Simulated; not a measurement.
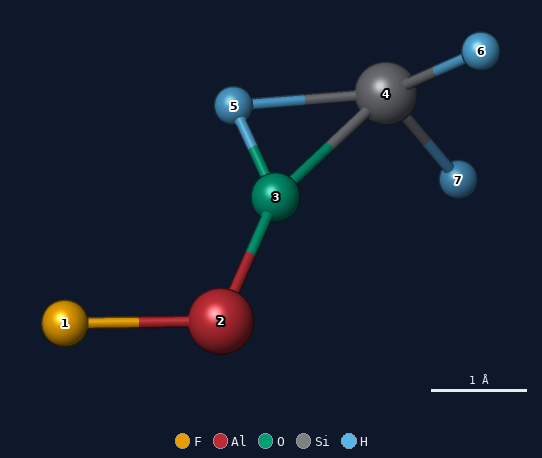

Figure 1. The input geometry (ball-and-stick view, seen at a tilt; atoms are numbered from 1 in the order of the input). Sticks mark near contacts.

## Molecular dynamics, with input and output: AlSiH₃OF (part 1 of 5)

AlSiH₃OF, multiplicity 2, computed with UKS BHLYP/def2-SVP.

It belongs to a series of runs on one base structure; here: dynamics from the highest image of the converged band. Figures and captions count atoms from 1; the log counts them from 0 in places.

**Log**
```
Engine: dft, x86_64-unknown-linux-gnu
Functional definition: BHLYP
  parameter a = 0.5
  exchange = (1 - a)*b88_x + a*exact_x
  correlation = lyp_c
781 factors; integrals over basis functions are off by at most 4.2e-4 eV
mean field evaluation 1: about -19271.1803 eV, gradient 3.8e1 eV
mean field evaluation 2: about -19265.2705 eV, gradient 5.6e1 eV
mean field evaluation 4: about -19276.5112 eV, gradient 2.9e0 eV
mean field evaluation 8: about -19276.5774 eV, gradient 2.1e-1 eV
mean field evaluation 16: about -19276.5791 eV, gradient 3.3e-3 eV
mean field -19276.57907066 eV, -708.4012147120 hartree, gradient 8.9e-5 eV, S^2 0.771728; 2 other end points of the search recorded, 0 dependent functions left out
the calculation of the forces begins
reference -19276.57924352 eV, -708.4012210647 hartree; 24, 23 occupied and 55, 56 virtual orbitals, 781 factors
md step     0: t =     0.00 fs  T =   100.0 K  F+E_penalty+E_count = -19276.57907066 eV  E_kin = 0.064630 eV  conserved = -19276.51444066 eV  (48 SCF iters)
these checks for a lower state are left out or cut short: starts, cluster_reference, orbital_swaps, neighbouring_geometries, increment
781 factors; integrals over basis functions are off by at most 4.3e-4 eV
mean field evaluation 32: about -19276.5782 eV, gradient 2.0e-5 eV
mean field -19276.57818578 eV, -708.4011821936 hartree, gradient 2.0e-5 eV, S^2 0.771383; 0 other end points of the search recorded, 0 dependent functions left out
the calculation of the forces begins
reference -19276.57835875 eV, -708.4011885499 hartree; 24, 23 occupied and 55, 56 virtual orbitals, 781 factors
md step     1: t =     0.50 fs  T =    98.6 K  F+E_penalty+E_count = -19276.57818578 eV  E_kin = 0.063757 eV  conserved = -19276.51442859 eV  (34 SCF iters)
[... from here on the SCF iterations and repeated set-up lines of each step are left out, up to the last step ...]
md step     2: t =     1.00 fs  T =    94.8 K  F+E_penalty+E_count = -19276.57569337 eV  E_kin = 0.061291 eV  conserved = -19276.51440192 eV  (34 SCF iters)
md step     3: t =     1.50 fs  T =    89.2 K  F+E_penalty+E_count = -19276.57200471 eV  E_kin = 0.057639 eV  conserved = -19276.51436592 eV  (34 SCF iters)
md step     4: t =     2.00 fs  T =    82.6 K  F+E_penalty+E_count = -19276.56768789 eV  E_kin = 0.053362 eV  conserved = -19276.51432557 eV  (35 SCF iters)
md step     5: t =     2.50 fs  T =    76.0 K  F+E_penalty+E_count = -19276.56337841 eV  E_kin = 0.049091 eV  conserved = -19276.51428703 eV  (33 SCF iters)
md step     6: t =     3.00 fs  T =    70.3 K  F+E_penalty+E_count = -19276.55968582 eV  E_kin = 0.045431 eV  conserved = -19276.51425531 eV  (32 SCF iters)
md step     7: t =     3.50 fs  T =    66.3 K  F+E_penalty+E_count = -19276.55711316 eV  E_kin = 0.042879 eV  conserved = -19276.51423419 eV  (31 SCF iters)
md step     8: t =     4.00 fs  T =    64.6 K  F+E_penalty+E_count = -19276.55599554 eV  E_kin = 0.041770 eV  conserved = -19276.51422600 eV  (31 SCF iters)
md step     9: t =     4.50 fs  T =    65.3 K  F+E_penalty+E_count = -19276.55646359 eV  E_kin = 0.042233 eV  conserved = -19276.51423106 eV  (32 SCF iters)
md step    10: t =     5.00 fs  T =    68.4 K  F+E_penalty+E_count = -19276.55843690 eV  E_kin = 0.044189 eV  conserved = -19276.51424802 eV  (35 SCF iters)
md step    11: t =     5.50 fs  T =    73.3 K  F+E_penalty+E_count = -19276.56164789 eV  E_kin = 0.047374 eV  conserved = -19276.51427340 eV  (34 SCF iters)
md step    12: t =     6.00 fs  T =    79.5 K  F+E_penalty+E_count = -19276.56569747 eV  E_kin = 0.051395 eV  conserved = -19276.51430199 eV  (35 SCF iters)
md step    13: t =     6.50 fs  T =    86.4 K  F+E_penalty+E_count = -19276.57013898 eV  E_kin = 0.055812 eV  conserved = -19276.51432713 eV  (34 SCF iters)
md step    14: t =     7.00 fs  T =    93.2 K  F+E_penalty+E_count = -19276.57458484 eV  E_kin = 0.060244 eV  conserved = -19276.51434065 eV  (35 SCF iters)
md step    15: t =     7.50 fs  T =    99.8 K  F+E_penalty+E_count = -19276.57883082 eV  E_kin = 0.064495 eV  conserved = -19276.51433551 eV  (35 SCF iters)
md step    16: t =     8.00 fs  T =   106.3 K  F+E_penalty+E_count = -19276.58297903 eV  E_kin = 0.068675 eV  conserved = -19276.51430387 eV  (33 SCF iters)
md step    17: t =     8.50 fs  T =   113.4 K  F+E_penalty+E_count = -19276.58755549 eV  E_kin = 0.073315 eV  conserved = -19276.51424038 eV  (33 SCF iters)
md step    18: t =     9.00 fs  T =   122.9 K  F+E_penalty+E_count = -19276.59359911 eV  E_kin = 0.079458 eV  conserved = -19276.51414084 eV  (35 SCF iters)
md step    19: t =     9.50 fs  T =   137.3 K  F+E_penalty+E_count = -19276.60271943 eV  E_kin = 0.088715 eV  conserved = -19276.51400483 eV  (35 SCF iters)
md step    20: t =    10.00 fs  T =   159.8 K  F+E_penalty+E_count = -19276.61711169 eV  E_kin = 0.103278 eV  conserved = -19276.51383372 eV  (35 SCF iters)
md step    21: t =    10.50 fs  T =   194.8 K  F+E_penalty+E_count = -19276.63954234 eV  E_kin = 0.125912 eV  conserved = -19276.51363044 eV  (44 SCF iters)
md step    22: t =    11.00 fs  T =   247.4 K  F+E_penalty+E_count = -19276.67331659 eV  E_kin = 0.159918 eV  conserved = -19276.51339879 eV  (44 SCF iters)
md step    23: t =    11.50 fs  T =   323.5 K  F+E_penalty+E_count = -19276.72223925 eV  E_kin = 0.209095 eV  conserved = -19276.51314458 eV  (44 SCF iters)
md step    24: t =    12.00 fs  T =   429.6 K  F+E_penalty+E_count = -19276.79055534 eV  E_kin = 0.277676 eV  conserved = -19276.51287958 eV  (45 SCF iters)
md step    25: t =    12.50 fs  T =   572.8 K  F+E_penalty+E_count = -19276.88281245 eV  E_kin = 0.370184 eV  conserved = -19276.51262887 eV  (44 SCF iters)
md step    26: t =    13.00 fs  T =   759.9 K  F+E_penalty+E_count = -19277.00353979 eV  E_kin = 0.491102 eV  conserved = -19276.51243741 eV  (49 SCF iters)
md step    27: t =    13.50 fs  T =   996.9 K  F+E_penalty+E_count = -19277.15664224 eV  E_kin = 0.644273 eV  conserved = -19276.51236883 eV  (44 SCF iters)
md step    28: t =    14.00 fs  T =  1287.4 K  F+E_penalty+E_count = -19277.34450714 eV  E_kin = 0.832016 eV  conserved = -19276.51249123 eV  (44 SCF iters)
md step    29: t =    14.50 fs  T =  1631.0 K  F+E_penalty+E_count = -19277.56699656 eV  E_kin = 1.054143 eV  conserved = -19276.51285381 eV  (41 SCF iters)
md step    30: t =    15.00 fs  T =  2022.6 K  F+E_penalty+E_count = -19277.82064890 eV  E_kin = 1.307187 eV  conserved = -19276.51346215 eV  (40 SCF iters)
md step    31: t =    15.50 fs  T =  2451.1 K  F+E_penalty+E_count = -19278.09843826 eV  E_kin = 1.584167 eV  conserved = -19276.51427165 eV  (38 SCF iters)
md step    32: t =    16.00 fs  T =  2901.2 K  F+E_penalty+E_count = -19278.39025148 eV  E_kin = 1.875054 eV  conserved = -19276.51519727 eV  (37 SCF iters)
md step    33: t =    16.50 fs  T =  3354.2 K  F+E_penalty+E_count = -19278.68396432 eV  E_kin = 2.167814 eV  conserved = -19276.51614998 eV  (36 SCF iters)
md step    34: t =    17.00 fs  T =  3790.3 K  F+E_penalty+E_count = -19278.96670650 eV  E_kin = 2.449646 eV  conserved = -19276.51706092 eV  (36 SCF iters)
md step    35: t =    17.50 fs  T =  4190.1 K  F+E_penalty+E_count = -19279.22595470 eV  E_kin = 2.708067 eV  conserved = -19276.51788793 eV  (36 SCF iters)
md step    36: t =    18.00 fs  T =  4536.2 K  F+E_penalty+E_count = -19279.45033848 eV  E_kin = 2.931744 eV  conserved = -19276.51859403 eV  (35 SCF iters)
md step    37: t =    18.50 fs  T =  4813.9 K  F+E_penalty+E_count = -19279.63034143 eV  E_kin = 3.111213 eV  conserved = -19276.51912868 eV  (35 SCF iters)
md step    38: t =    19.00 fs  T =  5012.6 K  F+E_penalty+E_count = -19279.75905720 eV  E_kin = 3.239621 eV  conserved = -19276.51943598 eV  (34 SCF iters)
md step    39: t =    19.50 fs  T =  5126.7 K  F+E_penalty+E_count = -19279.83289147 eV  E_kin = 3.313412 eV  conserved = -19276.51947954 eV  (34 SCF iters)
md step    40: t =    20.00 fs  T =  5156.5 K  F+E_penalty+E_count = -19279.85192098 eV  E_kin = 3.332652 eV  conserved = -19276.51926850 eV  (33 SCF iters)
md step    41: t =    20.50 fs  T =  5107.2 K  F+E_penalty+E_count = -19279.81965031 eV  E_kin = 3.300796 eV  conserved = -19276.51885453 eV  (33 SCF iters)
md step    42: t =    21.00 fs  T =  4988.2 K  F+E_penalty+E_count = -19279.74221812 eV  E_kin = 3.223906 eV  conserved = -19276.51831254 eV  (34 SCF iters)
md step    43: t =    21.50 fs  T =  4811.4 K  F+E_penalty+E_count = -19279.62733953 eV  E_kin = 3.109623 eV  conserved = -19276.51771656 eV  (35 SCF iters)
md step    44: t =    22.00 fs  T =  4589.5 K  F+E_penalty+E_count = -19279.48329509 eV  E_kin = 2.966170 eV  conserved = -19276.51712507 eV  (35 SCF iters)
md step    45: t =    22.50 fs  T =  4334.8 K  F+E_penalty+E_count = -19279.31815825 eV  E_kin = 2.801583 eV  conserved = -19276.51657544 eV  (35 SCF iters)
md step    46: t =    23.00 fs  T =  4058.8 K  F+E_penalty+E_count = -19279.13931430 eV  E_kin = 2.623227 eV  conserved = -19276.51608701 eV  (35 SCF iters)
md step    47: t =    23.50 fs  T =  3771.6 K  F+E_penalty+E_count = -19278.95323087 eV  E_kin = 2.437564 eV  conserved = -19276.51566667 eV  (36 SCF iters)
md step    48: t =    24.00 fs  T =  3481.5 K  F+E_penalty+E_count = -19278.76540420 eV  E_kin = 2.250092 eV  conserved = -19276.51531244 eV  (36 SCF iters)
md step    49: t =    24.50 fs  T =  3195.7 K  F+E_penalty+E_count = -19278.58040962 eV  E_kin = 2.065390 eV  conserved = -19276.51501923 eV  (39 SCF iters)
md step    50: t =    25.00 fs  T =  2920.0 K  F+E_penalty+E_count = -19278.40199594 eV  E_kin = 1.887216 eV  conserved = -19276.51478012 eV  (39 SCF iters)
md step    51: t =    25.50 fs  T =  2659.1 K  F+E_penalty+E_count = -19278.23319215 eV  E_kin = 1.718604 eV  conserved = -19276.51458830 eV  (31 SCF iters)
md step    52: t =    26.00 fs  T =  2416.8 K  F+E_penalty+E_count = -19278.07640668 eV  E_kin = 1.561969 eV  conserved = -19276.51443749 eV  (32 SCF iters)
md step    53: t =    26.50 fs  T =  2195.9 K  F+E_penalty+E_count = -19277.93351789 eV  E_kin = 1.419197 eV  conserved = -19276.51432122 eV  (32 SCF iters)
md step    54: t =    27.00 fs  T =  1998.7 K  F+E_penalty+E_count = -19277.80596570 eV  E_kin = 1.291734 eV  conserved = -19276.51423200 eV  (50 SCF iters)
md step    55: t =    27.50 fs  T =  1826.8 K  F+E_penalty+E_count = -19277.69485331 eV  E_kin = 1.180691 eV  conserved = -19276.51416191 eV  (32 SCF iters)
md step    56: t =    28.00 fs  T =  1681.8 K  F+E_penalty+E_count = -19277.60105684 eV  E_kin = 1.086953 eV  conserved = -19276.51410338 eV  (33 SCF iters)
md step    57: t =    28.50 fs  T =  1564.7 K  F+E_penalty+E_count = -19277.52533383 eV  E_kin = 1.011284 eV  conserved = -19276.51404989 eV  (33 SCF iters)
md step    58: t =    29.00 fs  T =  1476.7 K  F+E_penalty+E_count = -19277.46841469 eV  E_kin = 0.954417 eV  conserved = -19276.51399811 eV  (34 SCF iters)
md step    59: t =    29.50 fs  T =  1419.0 K  F+E_penalty+E_count = -19277.43105080 eV  E_kin = 0.917102 eV  conserved = -19276.51394849 eV  (35 SCF iters)
md step    60: t =    30.00 fs  T =  1392.7 K  F+E_penalty+E_count = -19277.41399932 eV  E_kin = 0.900091 eV  conserved = -19276.51390828 eV  (35 SCF iters)
md step    61: t =    30.50 fs  T =  1398.8 K  F+E_penalty+E_count = -19277.41791958 eV  E_kin = 0.904029 eV  conserved = -19276.51389058 eV  (35 SCF iters)
md step    62: t =    31.00 fs  T =  1437.8 K  F+E_penalty+E_count = -19277.44317464 eV  E_kin = 0.929257 eV  conserved = -19276.51391724 eV  (34 SCF iters)
md step    63: t =    31.50 fs  T =  1509.4 K  F+E_penalty+E_count = -19277.48951732 eV  E_kin = 0.975498 eV  conserved = -19276.51401925 eV  (32 SCF iters)
md step    64: t =    32.00 fs  T =  1611.3 K  F+E_penalty+E_count = -19277.55564596 eV  E_kin = 1.041406 eV  conserved = -19276.51424031 eV  (31 SCF iters)
md step    65: t =    32.50 fs  T =  1739.1 K  F+E_penalty+E_count = -19277.63859719 eV  E_kin = 1.123959 eV  conserved = -19276.51463844 eV  (31 SCF iters)
md step    66: t =    33.00 fs  T =  1884.1 K  F+E_penalty+E_count = -19277.73296148 eV  E_kin = 1.217675 eV  conserved = -19276.51528671 eV  (30 SCF iters)
md step    67: t =    33.50 fs  T =  2032.6 K  F+E_penalty+E_count = -19277.82995330 eV  E_kin = 1.313695 eV  conserved = -19276.51625880 eV  (30 SCF iters)
md step    68: t =    34.00 fs  T =  2164.6 K  F+E_penalty+E_count = -19277.91656682 eV  E_kin = 1.398976 eV  conserved = -19276.51759131 eV  (30 SCF iters)
md step    69: t =    34.50 fs  T =  2253.2 K  F+E_penalty+E_count = -19277.97545779 eV  E_kin = 1.456269 eV  conserved = -19276.51918871 eV  (29 SCF iters)
md step    70: t =    35.00 fs  T =  2268.7 K  F+E_penalty+E_count = -19277.98693727 eV  E_kin = 1.466265 eV  conserved = -19276.52067178 eV  (27 SCF iters)
md step    71: t =    35.50 fs  T =  2187.6 K  F+E_penalty+E_count = -19277.93511955 eV  E_kin = 1.413858 eV  conserved = -19276.52126108 eV  (27 SCF iters)
md step    72: t =    36.00 fs  T =  2010.6 K  F+E_penalty+E_count = -19277.81941999 eV  E_kin = 1.299458 eV  conserved = -19276.51996157 eV  (27 SCF iters)
md step    73: t =    36.50 fs  T =  1781.8 K  F+E_penalty+E_count = -19277.66795171 eV  E_kin = 1.151597 eV  conserved = -19276.51635486 eV  (27 SCF iters)
md step    74: t =    37.00 fs  T =  1592.8 K  F+E_penalty+E_count = -19277.54111620 eV  E_kin = 1.029422 eV  conserved = -19276.51169383 eV  (27 SCF iters)
md step    75: t =    37.50 fs  T =  1550.3 K  F+E_penalty+E_count = -19277.51086773 eV  E_kin = 1.001931 eV  conserved = -19276.50893689 eV  (26 SCF iters)
md step    76: t =    38.00 fs  T =  1713.7 K  F+E_penalty+E_count = -19277.61795355 eV  E_kin = 1.107538 eV  conserved = -19276.51041560 eV  (26 SCF iters)
md step    77: t =    38.50 fs  T =  2049.6 K  F+E_penalty+E_count = -19277.83998490 eV  E_kin = 1.324684 eV  conserved = -19276.51530137 eV  (26 SCF iters)
md step    78: t =    39.00 fs  T =  2449.5 K  F+E_penalty+E_count = -19278.10355260 eV  E_kin = 1.583143 eV  conserved = -19276.52040931 eV  (26 SCF iters)
md step    79: t =    39.50 fs  T =  2794.4 K  F+E_penalty+E_count = -19278.32927678 eV  E_kin = 1.806050 eV  conserved = -19276.52322659 eV  (26 SCF iters)
md step    80: t =    40.00 fs  T =  3010.1 K  F+E_penalty+E_count = -19278.46882909 eV  E_kin = 1.945439 eV  conserved = -19276.52338989 eV  (26 SCF iters)
md step    81: t =    40.50 fs  T =  3079.9 K  F+E_penalty+E_count = -19278.51244910 eV  E_kin = 1.990549 eV  conserved = -19276.52190058 eV  (26 SCF iters)
md step    82: t =    41.00 fs  T =  3026.8 K  F+E_penalty+E_count = -19278.47610861 eV  E_kin = 1.956212 eV  conserved = -19276.51989639 eV  (27 SCF iters)
md step    83: t =    41.50 fs  T =  2889.2 K  F+E_penalty+E_count = -19278.38536295 eV  E_kin = 1.867293 eV  conserved = -19276.51806992 eV  (26 SCF iters)
md step    84: t =    42.00 fs  T =  2704.9 K  F+E_penalty+E_count = -19278.26483148 eV  E_kin = 1.748160 eV  conserved = -19276.51667137 eV  (27 SCF iters)
md step    85: t =    42.50 fs  T =  2503.9 K  F+E_penalty+E_count = -19278.13395369 eV  E_kin = 1.618257 eV  conserved = -19276.51569687 eV  (29 SCF iters)
md step    86: t =    43.00 fs  T =  2307.8 K  F+E_penalty+E_count = -19278.00658365 eV  E_kin = 1.491539 eV  conserved = -19276.51504513 eV  (30 SCF iters)
md step    87: t =    43.50 fs  T =  2131.5 K  F+E_penalty+E_count = -19277.89220576 eV  E_kin = 1.377610 eV  conserved = -19276.51459607 eV  (36 SCF iters)
md step    88: t =    44.00 fs  T =  1985.6 K  F+E_penalty+E_count = -19277.79753996 eV  E_kin = 1.283291 eV  conserved = -19276.51424882 eV  (35 SCF iters)
md step    89: t =    44.50 fs  T =  1878.4 K  F+E_penalty+E_count = -19277.72794480 eV  E_kin = 1.214010 eV  conserved = -19276.51393434 eV  (39 SCF iters)
md step    90: t =    45.00 fs  T =  1817.6 K  F+E_penalty+E_count = -19277.68834452 eV  E_kin = 1.174716 eV  conserved = -19276.51362894 eV  (39 SCF iters)
md step    91: t =    45.50 fs  T =  1810.5 K  F+E_penalty+E_count = -19277.68349748 eV  E_kin = 1.170140 eV  conserved = -19276.51335753 eV  (39 SCF iters)
md step    92: t =    46.00 fs  T =  1863.5 K  F+E_penalty+E_count = -19277.71756151 eV  E_kin = 1.204377 eV  conserved = -19276.51318427 eV  (40 SCF iters)
md step    93: t =    46.50 fs  T =  1980.4 K  F+E_penalty+E_count = -19277.79310937 eV  E_kin = 1.279923 eV  conserved = -19276.51318634 eV  (39 SCF iters)
md step    94: t =    47.00 fs  T =  2160.9 K  F+E_penalty+E_count = -19277.90999209 eV  E_kin = 1.396575 eV  conserved = -19276.51341672 eV  (30 SCF iters)
md step    95: t =    47.50 fs  T =  2399.4 K  F+E_penalty+E_count = -19278.06459709 eV  E_kin = 1.550724 eV  conserved = -19276.51387346 eV  (30 SCF iters)
md step    96: t =    48.00 fs  T =  2685.2 K  F+E_penalty+E_count = -19278.24994409 eV  E_kin = 1.735453 eV  conserved = -19276.51449133 eV  (29 SCF iters)
md step    97: t =    48.50 fs  T =  3004.1 K  F+E_penalty+E_count = -19278.45670265 eV  E_kin = 1.941535 eV  conserved = -19276.51516732 eV  (36 SCF iters)
md step    98: t =    49.00 fs  T =  3340.5 K  F+E_penalty+E_count = -19278.67475272 eV  E_kin = 2.158947 eV  conserved = -19276.51580574 eV  (36 SCF iters)
md step    99: t =    49.50 fs  T =  3679.8 K  F+E_penalty+E_count = -19278.89463165 eV  E_kin = 2.378272 eV  conserved = -19276.51635992 eV  (36 SCF iters)
md step   100: t =    50.00 fs  T =  4009.6 K  F+E_penalty+E_count = -19279.10825214 eV  E_kin = 2.591396 eV  conserved = -19276.51685646 eV  (34 SCF iters)
md step   101: t =    50.50 fs  T =  4318.7 K  F+E_penalty+E_count = -19279.30855504 eV  E_kin = 2.791163 eV  conserved = -19276.51739230 eV  (35 SCF iters)
md step   102: t =    51.00 fs  T =  4595.4 K  F+E_penalty+E_count = -19279.48812782 eV  E_kin = 2.970009 eV  conserved = -19276.51811879 eV  (34 SCF iters)
md step   103: t =    51.50 fs  T =  4824.2 K  F+E_penalty+E_count = -19279.63709295 eV  E_kin = 3.117890 eV  conserved = -19276.51920264 eV  (34 SCF iters)
md step   104: t =    52.00 fs  T =  4982.4 K  F+E_penalty+E_count = -19279.74086515 eV  E_kin = 3.220109 eV  conserved = -19276.52075583 eV  (33 SCF iters)
md step   105: t =    52.50 fs  T =  5038.2 K  F+E_penalty+E_count = -19279.77887281 eV  E_kin = 3.256171 eV  conserved = -19276.52270135 eV  (33 SCF iters)
md step   106: t =    53.00 fs  T =  4953.9 K  F+E_penalty+E_count = -19279.72625474 eV  E_kin = 3.201696 eV  conserved = -19276.52455896 eV  (33 SCF iters)
md step   107: t =    53.50 fs  T =  4697.7 K  F+E_penalty+E_count = -19279.56142265 eV  E_kin = 3.036129 eV  conserved = -19276.52529322 eV  (34 SCF iters)
md step   108: t =    54.00 fs  T =  4266.8 K  F+E_penalty+E_count = -19279.28119805 eV  E_kin = 2.757619 eV  conserved = -19276.52357860 eV  (35 SCF iters)
md step   109: t =    54.50 fs  T =  3713.5 K  F+E_penalty+E_count = -19278.91891677 eV  E_kin = 2.400051 eV  conserved = -19276.51886615 eV  (30 SCF iters)
md step   110: t =    55.00 fs  T =  3152.0 K  F+E_penalty+E_count = -19278.54997009 eV  E_kin = 2.037167 eV  conserved = -19276.51280283 eV  (36 SCF iters)
md step   111: t =    55.50 fs  T =  2718.8 K  F+E_penalty+E_count = -19278.26616057 eV  E_kin = 1.757143 eV  conserved = -19276.50901761 eV  (36 SCF iters)
md step   112: t =    56.00 fs  T =  2497.5 K  F+E_penalty+E_count = -19278.12412284 eV  E_kin = 1.614114 eV  conserved = -19276.51000926 eV  (36 SCF iters)
md step   113: t =    56.50 fs  T =  2469.4 K  F+E_penalty+E_count = -19278.11042922 eV  E_kin = 1.595972 eV  conserved = -19276.51445700 eV  (36 SCF iters)
md step   114: t =    57.00 fs  T =  2537.2 K  F+E_penalty+E_count = -19278.15871352 eV  E_kin = 1.639798 eV  conserved = -19276.51891556 eV  (37 SCF iters)
md step   115: t =    57.50 fs  T =  2594.1 K  F+E_penalty+E_count = -19278.19775350 eV  E_kin = 1.676551 eV  conserved = -19276.52120247 eV  (36 SCF iters)
md step   116: t =    58.00 fs  T =  2574.2 K  F+E_penalty+E_count = -19278.18499158 eV  E_kin = 1.663695 eV  conserved = -19276.52129682 eV  (37 SCF iters)
md step   117: t =    58.50 fs  T =  2460.2 K  F+E_penalty+E_count = -19278.11018535 eV  E_kin = 1.590012 eV  conserved = -19276.52017329 eV  (37 SCF iters)
md step   118: t =    59.00 fs  T =  2265.9 K  F+E_penalty+E_count = -19277.98316324 eV  E_kin = 1.464464 eV  conserved = -19276.51869888 eV  (37 SCF iters)
md step   119: t =    59.50 fs  T =  2017.9 K  F+E_penalty+E_count = -19277.82144906 eV  E_kin = 1.304159 eV  conserved = -19276.51729049 eV  (38 SCF iters)
md step   120: t =    60.00 fs  T =  1744.6 K  F+E_penalty+E_count = -19277.64357672 eV  E_kin = 1.127534 eV  conserved = -19276.51604303 eV  (38 SCF iters)
```

Run time: the BHLYP/def2-SVP dynamics run behind this (7 atoms in its input) needed 8.5 min (wall time) on 2 threads of Intel Xeon Platinum 8259CL (Skylake/Cascade Lake), with a peak memory of 0.22 GiB. Command: `dft run input.yaml --threads 2 --pin off --max-ram 3072MiB --backend cpu --events-out ev --progress --plain --runs-dir out`. The host was shared, and the program was a development build.
